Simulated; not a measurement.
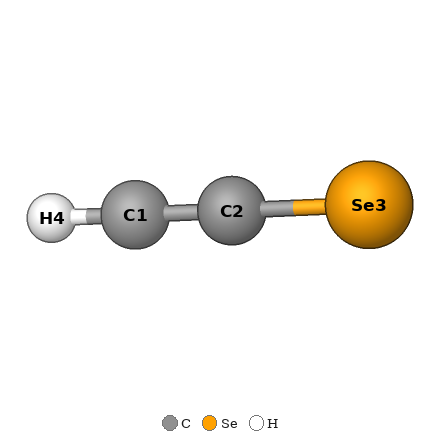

Numbered structure. The species is neutral and a spin doublet. Computed geometry: PBE-D4/def2-SVP optimisation. No frequency run is at hand to confirm it as a minimum.

Q: What is the geometry at C2?

A: C2 has 2 neighbours (C1 at 1.25, Se3 at 1.77 Å); the arrangement is linear.

Q: What is the geometry at C1?

A: C1 has 2 neighbours (C2 at 1.25, H4 at 1.08 Å); the arrangement is linear.

The calculation behind this (4 atoms in its input) took 58 s on 2 threads of Arm Neoverse V1. The host was shared, so the time is rough. The program was a development build.
